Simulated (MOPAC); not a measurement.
**Property calculation, with input and output: SiH4S2**

- system: SiH4S2 (Si(SH)2H2), SMILES [H][Si]([H])(S)S
- method: PM7-, closed shell (MOPAC 23.2.5)

The geometry was optimised with PM7-.

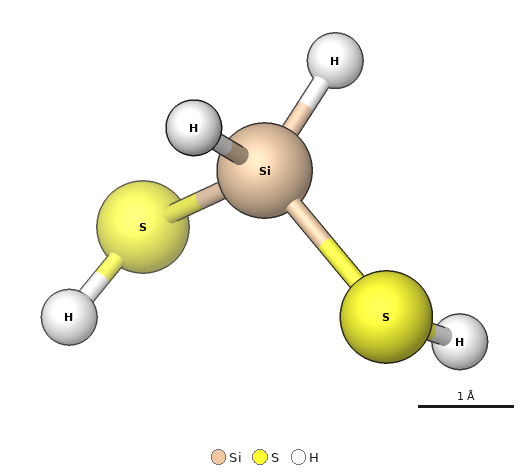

Figure 1. The structure as given in the input (ball-and-stick view, seen at an oblique angle).

### Input (input.mop)
```
PM7- 1SCF PI DENSITY BONDS AUX(PRECISION=6) THREADS=1
H4S2Si properties

Si     0.000000 +1     0.000000 +1     0.000000 +1
S      2.120218 +1     0.000000 +1     0.000000 +1
H      2.425288 +1     1.320277 +1     0.000000 +1
S     -0.856397 +1     0.854156 +1    -1.741362 +1
H     -0.442106 +1     0.019833 +1    -2.725459 +1
H     -0.557663 +1     0.758507 +1     1.124693 +1
H     -0.392398 +1    -1.401195 +1     0.184222 +1
```

Machine: 1 thread of Arm Neoverse N1, 98 GiB of memory available, shared host.

Command:
```bash
mopac input.mop
```

### Output
```
MOPAC v23.2.5
PM7- CALCULATION RESULTS

 *  PM7        - The PM7 Hamiltonian to be used
 *  1SCF       - DO 1 SCF AND THEN STOP
 *  THREADS=1  - MULTI-THREADING NOT USED
 *  AUX        - OUTPUT AUXILIARY INFORMATION
 *  DENSITY    - FINAL DENSITY MATRIX TO BE PRINTED
 *  BONDS      - FINAL BOND-ORDER MATRIX TO BE PRINTED
 *  PI         - BONDS MATRIX, SPLIT INTO SIGMA-PI-DELL COMPONENTS, TO BE PRINTED
PM7- 1SCF PI DENSITY BONDS AUX(PRECISION=6) THREADS=1
 H4S2Si properties

   ATOM   CHEMICAL          X               Y               Z
  NUMBER   SYMBOL      (ANGSTROMS)     (ANGSTROMS)     (ANGSTROMS)

     1      Si          0.00000000  *   0.00000000  *   0.00000000  *
     2       S          2.12021800  *   0.00000000  *   0.00000000  *
     3       H          2.42528800  *   1.32027700  *   0.00000000  *
     4       S         -0.85639700  *   0.85415600  *  -1.74136200  *
     5       H         -0.44210600  *   0.01983300  *  -2.72545900  *
     6       H         -0.55766300  *   0.75850700  *   1.12469300  *
     7       H         -0.39239800  *  -1.40119500  *   0.18422200  *

          CARTESIAN COORDINATES

    NO.       ATOM           X           Y           Z

     1        Si          0.0000      0.0000      0.0000
     2         S          2.1202      0.0000      0.0000
     3         H          2.4253      1.3203      0.0000
     4         S         -0.8564      0.8542     -1.7414
     5         H         -0.4421      0.0198     -2.7255
     6         H         -0.5577      0.7585      1.1247
     7         H         -0.3924     -1.4012      0.1842

           Empirical Formula: H4 Si S2  =     7 atoms

      MOLECULAR POINT GROUP   :   C2

      RHF CALCULATION, NO. OF DOUBLY OCCUPIED LEVELS = 10

 -------------------------------------------------------------------------------
 PM7- 1SCF PI DENSITY BONDS AUX(PRECISION=6) THREADS=1
 H4S2Si properties

     1SCF WAS SPECIFIED, SO BFGS WAS NOT USED
     SCF FIELD WAS ACHIEVED

                              PM7- CALCULATION

          FINAL HEAT OF FORMATION =        -23.48894 KCAL/MOL =     -98.27775 KJ/MOL

          COSMO AREA              =        123.89 SQUARE ANGSTROMS
          COSMO VOLUME            =        115.16 CUBIC ANGSTROMS

          IONIZATION POTENTIAL    =          9.427683 EV
          HOMO LUMO ENERGIES (EV) =         -9.428 -1.161
          NO. OF FILLED LEVELS    =         10
          MOLECULAR WEIGHT        =         96.2371         POINT GROUP:  C2

          MOLECULAR DIMENSIONS (Angstroms)

            Atom       Atom       Distance
            H     5    H     3     4.16428
            H     7    H     3     2.87291
            S     2    H     6     2.62339

          SCF CALCULATIONS        =          1

          WALL-CLOCK TIME         =      0.016 SECONDS
          COMPUTATION TIME        =      0.014 SECONDS

   ATOM   CHEMICAL          X               Y               Z
  NUMBER   SYMBOL      (ANGSTROMS)     (ANGSTROMS)     (ANGSTROMS)

     1      Si          0.00000000  *   0.00000000  *   0.00000000  *
     2       S          2.12021800  *   0.00000000  *   0.00000000  *
     3       H          2.42528800  *   1.32027700  *   0.00000000  *
     4       S         -0.85639700  *   0.85415600  *  -1.74136200  *
     5       H         -0.44210600  *   0.01983300  *  -2.72545900  *
     6       H         -0.55766300  *   0.75850700  *   1.12469300  *
     7       H         -0.39239800  *  -1.40119500  *   0.18422200  *

                             CARTESIAN COORDINATES

   1   Si        0.000000000     0.000000000     0.000000000
   2    S        2.120218000     0.000000000     0.000000000
   3    H        2.425288000     1.320277000     0.000000000
   4    S       -0.856397000     0.854156000    -1.741362000
   5    H       -0.442106000     0.019833000    -2.725459000
   6    H       -0.557663000     0.758507000     1.124693000
   7    H       -0.392398000    -1.401195000     0.184222000

           Empirical Formula: H4 Si S2  =     7 atoms

      MOLECULAR POINT GROUP   :   C2

                  EIGENVALUES
 -28.14287 -26.59113 -17.27188 -14.55499 -13.46050 -13.05116 -11.77382 -10.88779
  -9.80637  -9.42768  -1.16092  -1.02546  -0.96341  -0.68985  -0.48543  -0.47082
  -0.35988  -0.35232  -0.31627  -0.30813   0.02272   0.31609   1.67695   2.79605
   2.90684   6.35222  19.87311  20.11214  20.49567  20.67909  20.71932

              NET ATOMIC CHARGES AND DIPOLE CONTRIBUTIONS

  ATOM NO.   TYPE          CHARGE      No. of ELECS.   s-Pop       p-Pop       d-Pop
    1         Si           0.115597        3.8844     0.87433     2.85452     0.15555
    2          S          -0.329836        6.3298     1.87040     4.35598     0.10346
    3          H           0.191765        0.8082     0.80823
    4          S          -0.329847        6.3298     1.87040     4.35600     0.10344
    5          H           0.191782        0.8082     0.80822
    6          H           0.080266        0.9197     0.91973
    7          H           0.080272        0.9197     0.91973
 DIPOLE           X         Y         Z       TOTAL
 POINT-CHG.    -0.542    -0.367     0.753     0.997
 HYBRID         0.567     0.383    -0.779     1.037
 SUM            0.025     0.017    -0.026     0.040

                     DENSITY MATRIX IS

               S Si  1   PX Si  1   PY Si  1   PZ Si  1   X2 Si  1   XZ Si  1
 ------------------------------------------------------------------------------
  S Si    1   0.874332
 PX Si    1  -0.060863   0.835303
 PY Si    1  -0.041157   0.024793   1.081386
 PZ Si    1   0.083832  -0.067565   0.084799   0.937830
 X2 Si    1  -0.032960   0.080728   0.083513  -0.022291   0.037428
 XZ Si    1  -0.026105   0.006546  -0.018286  -0.068746   0.010512   0.040063
 Z2 Si    1  -0.002635  -0.046237   0.097958  -0.004402  -0.003233  -0.000712
 YZ Si    1   0.016593  -0.018253   0.056461   0.094922   0.008051  -0.012736
 XY Si    1   0.004753   0.016690  -0.080657  -0.016358  -0.009502  -0.002172
  S  S    2   0.162225   0.182993  -0.004956  -0.004998   0.154324   0.002014
 PX  S    2  -0.431411  -0.798504  -0.055421   0.024805  -0.059657  -0.005593
 PY  S    2   0.027425   0.082512   0.102508  -0.011623  -0.011654   0.002820
 PZ  S    2  -0.023494   0.039645  -0.022918   0.198837   0.002225   0.194856
 X2  S    2   0.045709   0.118414   0.017677  -0.002734   0.015191   0.001179
 XZ  S    2   0.001249  -0.001949   0.000567  -0.034724  -0.000388  -0.008104
 Z2  S    2  -0.027906  -0.062324   0.003856   0.003613  -0.000062  -0.001222
 YZ  S    2  -0.000713   0.001020   0.000736   0.006069   0.000375   0.007474
 XY  S    2  -0.009391  -0.033447  -0.041739   0.000170  -0.006803   0.000573
  S  H    3   0.016567  -0.044557   0.015481  -0.004059   0.007246   0.000288
  S  S    4   0.162210  -0.071906   0.080084  -0.148156  -0.001211   0.106123
 PX  S    4   0.204644   0.048570   0.169245  -0.334884  -0.100407  -0.077610
 PY  S    4  -0.180590   0.204754  -0.050171   0.365963  -0.077628  -0.068797
 PZ  S    4   0.336091  -0.263994   0.251798  -0.495642   0.005853   0.062860
 X2  S    4  -0.000416   0.020139   0.012075   0.001036  -0.006202  -0.004745
 XZ  S    4   0.032054  -0.009707   0.033490  -0.076743  -0.000485   0.006340
 Z2  S    4   0.020171  -0.031050   0.036039  -0.016870   0.001657   0.000090
 YZ  S    4  -0.033074   0.037867  -0.008240   0.089738   0.001439  -0.013920
 XY  S    4  -0.020756   0.007152  -0.014466   0.048351   0.000974   0.002104
  S  H    5   0.016601   0.027762  -0.026921   0.027407   0.009279  -0.004121
  S  H    6   0.517578  -0.297968   0.453248   0.620255  -0.023382  -0.087346
  S  H    7   0.517548  -0.206253  -0.794268   0.074297  -0.115927  -0.021070

              Z2 Si  1   YZ Si  1   XY Si  1    S  S  2   PX  S  2   PY  S  2
 ------------------------------------------------------------------------------
 Z2 Si    1   0.027892
 YZ Si    1   0.005376   0.026279
 XY Si    1  -0.007590  -0.002846   0.023890
  S  S    2  -0.081450   0.002338  -0.024863   1.870397
 PX  S    2   0.038506  -0.010319  -0.009889   0.148197   1.217069
 PY  S    2  -0.012534  -0.000842   0.125702  -0.218817  -0.104870   1.202000
 PZ  S    2   0.005734  -0.021078   0.002503  -0.001913   0.011678   0.002589
 X2  S    2  -0.001678   0.002485  -0.022428   0.023278  -0.168506  -0.193377
 XZ  S    2   0.000308  -0.001321   0.000652  -0.000054   0.001067  -0.000004
 Z2  S    2   0.006166   0.001255  -0.018573   0.043246   0.089405  -0.163028
 YZ  S    2   0.000542  -0.000545   0.000017   0.000518   0.000671  -0.000443
 XY  S    2  -0.003751  -0.003333   0.009557   0.004421   0.051086   0.058112
  S  H    3  -0.026479  -0.004985   0.097708   0.275624   0.161429   0.892596
  S  S    4   0.067251  -0.110809  -0.054887  -0.009194   0.013348  -0.005007
 PX  S    4   0.085521  -0.065308   0.030755  -0.025002   0.117540  -0.028885
 PY  S    4  -0.072074  -0.082257  -0.014382  -0.002805   0.061669  -0.008218
 PZ  S    4  -0.025497  -0.045057  -0.040309  -0.005476  -0.030386  -0.014012
 X2  S    4  -0.004681  -0.009330  -0.001781  -0.002572  -0.007040   0.001811
 XZ  S    4  -0.004212  -0.010338  -0.003999  -0.006273  -0.016359   0.004749
 Z2  S    4   0.010074   0.005145  -0.002066   0.004083   0.019821  -0.008923
 YZ  S    4   0.014922   0.016242   0.006839  -0.000079  -0.002184   0.001988
 XY  S    4  -0.012897  -0.003161  -0.004188   0.001989  -0.004808   0.003267
  S  H    5   0.092702   0.033400   0.022745  -0.000579   0.018752  -0.000267
  S  H    6   0.055552   0.102045  -0.043582  -0.011871  -0.023897  -0.020594
  S  H    7  -0.064769  -0.028825   0.068333  -0.047719  -0.040717   0.016100

              PZ  S  2   X2  S  2   XZ  S  2   Z2  S  2   YZ  S  2   XY  S  2
 ------------------------------------------------------------------------------
 PZ  S    2   1.936913
 X2  S    2   0.005528   0.060662
 XZ  S    2  -0.092584  -0.000482   0.005257
 Z2  S    2  -0.001677   0.015165   0.000206   0.027266
 YZ  S    2   0.073832   0.000314  -0.003470   0.000078   0.002830
 XY  S    2   0.002121  -0.019188  -0.000102  -0.005249  -0.000030   0.007442
  S  H    3   0.001363  -0.180581   0.000312  -0.105925  -0.000312   0.058949
  S  S    4   0.021371  -0.002326  -0.006350  -0.000001  -0.001082   0.004433
 PX  S    4   0.072210  -0.007986   0.018108   0.014414   0.003868  -0.003713
 PY  S    4  -0.068776  -0.006576  -0.006440  -0.004625  -0.006524   0.011622
 PZ  S    4   0.095007   0.004421   0.010299   0.005343   0.004437  -0.008790
 X2  S    4  -0.007580   0.001096   0.000556  -0.001115  -0.000539  -0.000093
 XZ  S    4   0.002422   0.001738   0.002213  -0.001188   0.000132  -0.001382
 Z2  S    4   0.005657  -0.000979   0.000641   0.003636   0.000502  -0.001372
 YZ  S    4  -0.013294   0.001050  -0.001575  -0.000103  -0.000372  -0.000692
 XY  S    4  -0.006029  -0.000257  -0.001975  -0.001721  -0.000641   0.001335
  S  H    5  -0.010486  -0.000962   0.000064   0.004206   0.000982  -0.002040
  S  H    6  -0.086233   0.005693  -0.009654   0.012274  -0.002981  -0.016382
  S  H    7  -0.007790  -0.026982  -0.000304  -0.018586  -0.001640   0.036204

               S  H  3    S  S  4   PX  S  4   PY  S  4   PZ  S  4   X2  S  4
 ------------------------------------------------------------------------------
  S  H    3   0.808235
  S  S    4  -0.000585   1.870401
 PX  S    4   0.001082  -0.147346   1.738199
 PY  S    4   0.013428   0.219404   0.285842   1.491978
 PZ  S    4  -0.016460  -0.000407  -0.052514  -0.090371   1.125823
 X2  S    4   0.000181   0.017809   0.052900   0.116864   0.026388   0.010997
 XZ  S    4  -0.000548   0.004814   0.025799   0.024542   0.139301   0.006997
 Z2  S    4  -0.004030  -0.009713   0.037913  -0.074248   0.012858  -0.004823
 YZ  S    4  -0.000378  -0.020743   0.049458  -0.060838  -0.215023  -0.010281
 XY  S    4   0.002607   0.039581  -0.111783   0.101436   0.017005   0.006169
  S  H    5  -0.000001   0.275619   0.297005  -0.582889  -0.628333  -0.057599
  S  H    6  -0.023384  -0.047717   0.029076  -0.023970   0.023531  -0.004986
  S  H    7   0.057437  -0.011949   0.072179   0.053545   0.019894  -0.000424

              XZ  S  4   Z2  S  4   YZ  S  4   XY  S  4    S  H  5    S  H  6
 ------------------------------------------------------------------------------
 XZ  S    4   0.019295
 Z2  S    4  -0.000095   0.006829
 YZ  S    4  -0.028221   0.004295   0.048747
 XY  S    4   0.002531  -0.008925  -0.012864   0.017576
  S  H    5  -0.087814   0.039643   0.167690  -0.081127   0.808218
  S  H    6  -0.016573   0.029118   0.035088  -0.002338   0.057442   0.919734
  S  H    7  -0.004840  -0.014751  -0.017338   0.002919  -0.023247   0.059612

               S  H  7
 ------------------
  S  H    7   0.919728

          ATOMIC ORBITAL ELECTRON POPULATIONS

     Atom    s        px        py        pz      x^2-y^2     xz        z^2       yz        xy
    1 Si   0.87433   0.83530   1.08139   0.93783   0.03743   0.04006   0.02789   0.02628   0.02389
    2  S   1.87040   1.21707   1.20200   1.93691   0.06066   0.00526   0.02727   0.00283   0.00744
    3  H   0.80823
    4  S   1.87040   1.73820   1.49198   1.12582   0.01100   0.01930   0.00683   0.04875   0.01758
    5  H   0.80822
    6  H   0.91973
    7  H   0.91973

          SIGMA-PI BOND-ORDER MATRIX

                 S-SIGMA    P-SIGMA      P-PI     D-SIGMA      D-PI      D-DELL
                 Si  1      Si  1      Si  1      Si  1      Si  1      Si  1
------------------------------------------------------------------------------
 S-SIGMA Si  1   0.963791
 P-SIGMA Si  1   0.000000   2.716549
   P-PI  Si  1   0.000000   0.000000   0.113521
 D-SIGMA Si  1   0.000000   0.000000   0.000000   0.000000
   D-PI  Si  1   0.000000   0.000000   0.000000   0.000000   0.000000
  D-DELL Si  1   0.000000   0.000000   0.000000   0.000000   0.000000   0.000000
 S-SIGMA  S  2   0.026317   0.033486   0.000050   0.000000   0.000000   0.000000
 P-SIGMA  S  2   0.186116   0.637608   0.003687   0.000000   0.000000   0.000000
   P-PI   S  2   0.001304   0.008380   0.050704   0.000000   0.000000   0.000000
 D-SIGMA  S  2   0.000000   0.000000   0.000000   0.000000   0.000000   0.000000
   D-PI   S  2   0.000000   0.000000   0.000000   0.000000   0.000000   0.000000
  D-DELL  S  2   0.000000   0.000000   0.000000   0.000000   0.000000   0.000000
 S-SIGMA  H  3   0.000274   0.001007   0.001235   0.000000   0.000000   0.000000
 S-SIGMA  S  4   0.026312   0.033485   0.000049   0.000000   0.000000   0.000000
 P-SIGMA  S  4   0.186147   0.637583   0.003680   0.000000   0.000000   0.000000
   P-PI   S  4   0.001302   0.008347   0.050666   0.000000   0.000000   0.000000
 D-SIGMA  S  4   0.000000   0.000000   0.000000   0.000000   0.000000   0.000000
   D-PI   S  4   0.000000   0.000000   0.000000   0.000000   0.000000   0.000000
  D-DELL  S  4   0.000000   0.000000   0.000000   0.000000   0.000000   0.000000
 S-SIGMA  H  5   0.000276   0.001004   0.001242   0.000000   0.000000   0.000000
 S-SIGMA  H  6   0.267887   0.677830   0.001104   0.000000   0.000000   0.000000
 S-SIGMA  H  7   0.267856   0.677818   0.001104   0.000000   0.000000   0.000000

                 S-SIGMA    P-SIGMA      P-PI     D-SIGMA      D-PI      D-DELL
                  S  2       S  2       S  2       S  2       S  2       S  2
------------------------------------------------------------------------------
 S-SIGMA  S  2   0.138987
 P-SIGMA  S  2   0.000000   1.670667
   P-PI   S  2   0.000000   0.000000   0.090063
 D-SIGMA  S  2   0.000000   0.000000   0.000000   0.000000
   D-PI   S  2   0.000000   0.000000   0.000000   0.000000   0.000000
  D-DELL  S  2   0.000000   0.000000   0.000000   0.000000   0.000000   0.000000
 S-SIGMA  H  3   0.075968   0.820881   0.001909   0.000000   0.000000   0.000000
 S-SIGMA  S  4   0.000085   0.000523   0.000137   0.000000   0.000000   0.000000
 P-SIGMA  S  4   0.000527   0.015671   0.005180   0.000000   0.000000   0.000000
   P-PI   S  4   0.000136   0.005154   0.012605   0.000000   0.000000   0.000000
 D-SIGMA  S  4   0.000000   0.000000   0.000000   0.000000   0.000000   0.000000
   D-PI   S  4   0.000000   0.000000   0.000000   0.000000   0.000000   0.000000
  D-DELL  S  4   0.000000   0.000000   0.000000   0.000000   0.000000   0.000000
 S-SIGMA  H  5   0.000000   0.000027   0.000435   0.000000   0.000000   0.000000
 S-SIGMA  H  6   0.000141   0.000262   0.008169   0.000000   0.000000   0.000000
 S-SIGMA  H  7   0.002277   0.000738   0.001240   0.000000   0.000000   0.000000

                 S-SIGMA    S-SIGMA    P-SIGMA      P-PI     D-SIGMA      D-PI
                  H  3       S  4       S  4       S  4       S  4       S  4
------------------------------------------------------------------------------
 S-SIGMA  H  3   0.905572
 S-SIGMA  S  4   0.000000   0.138977
 P-SIGMA  S  4   0.000025   0.000000   1.670688
   P-PI   S  4   0.000427   0.000000   0.000000   0.089984
 D-SIGMA  S  4   0.000000   0.000000   0.000000   0.000000   0.000000
   D-PI   S  4   0.000000   0.000000   0.000000   0.000000   0.000000   0.000000
  D-DELL  S  4   0.000000   0.000000   0.000000   0.000000   0.000000   0.000000
 S-SIGMA  H  5   0.000000   0.075966   0.820867   0.001907   0.000000   0.000000
 S-SIGMA  H  6   0.000547   0.002277   0.000740   0.001234   0.000000   0.000000
 S-SIGMA  H  7   0.003299   0.000143   0.000266   0.008206   0.000000   0.000000

                  D-DELL    S-SIGMA    S-SIGMA    S-SIGMA
                  S  4       H  5       H  6       H  7
------------------------------------------------------
  D-DELL  S  4   0.000000
 S-SIGMA  H  5   0.000000   0.905564
 S-SIGMA  H  6   0.000000   0.003300   0.967045
 S-SIGMA  H  7   0.000000   0.000540   0.003554   0.967041

          BONDING CONTRIBUTION OF EACH M.O.

  0.9423  0.7780  1.9577  1.8153  1.8097  1.9048  1.1180  1.2332  0.3390  0.2528
 -1.0556 -0.1302 -0.1744 -0.4435 -0.1032 -0.0893 -0.0041 -0.0043 -0.0028 -0.0065
 -0.7065 -1.3690 -1.8237 -1.8308 -1.8673 -1.8729 -0.0595 -0.0557 -0.1390 -0.2077
 -0.2045

            (VALENCIES)   BOND ORDERS

     1 Si     (4.097)     2  S 1.065     4  S 1.065     6  H 0.970     7  H 0.970     5  H 0.013     3  H 0.013

     2  S     (2.070)     1 Si 1.065     3  H 0.946     4  S 0.043

     3  H     (0.963)     2  S 0.946     1 Si 0.013

     4  S     (2.070)     1 Si 1.065     5  H 0.946     2  S 0.043

     5  H     (0.963)     4  S 0.946     1 Si 0.013

     6  H     (0.994)     1 Si 0.970

     7  H     (0.994)     1 Si 0.970

 *                    *
 * JOB ENDED NORMALLY *
 *                    *

 TOTAL JOB TIME:             0.03 SECONDS

 == MOPAC DONE ==
```

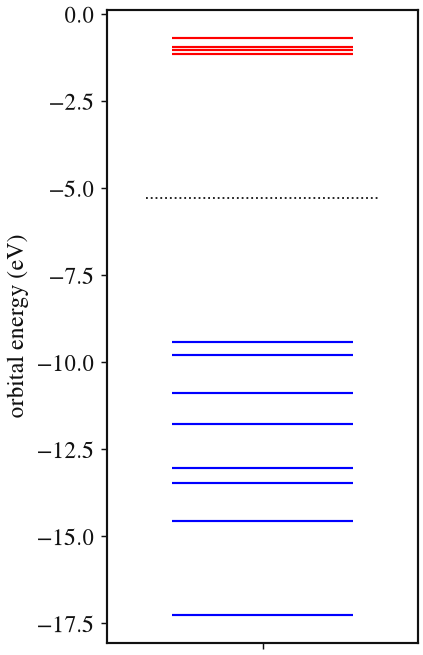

Figure 2. Orbital energies near the frontier; the dotted line parts filled from empty levels, and levels within 0.02 eV of each other stand side by side. Highest filled −9.43 eV, lowest empty −1.16 eV, 8.27 eV apart.

### Summary

```tsv
quantity	value
outcome	converged
heat of formation	−23.49 kcal/mol
basis functions	31
HOMO	−9.43 eV
LUMO	−1.16 eV
dipole moment	0.04 D
peak memory	0.12 GiB
```

MOPAC's energies along a path are heats of formation.
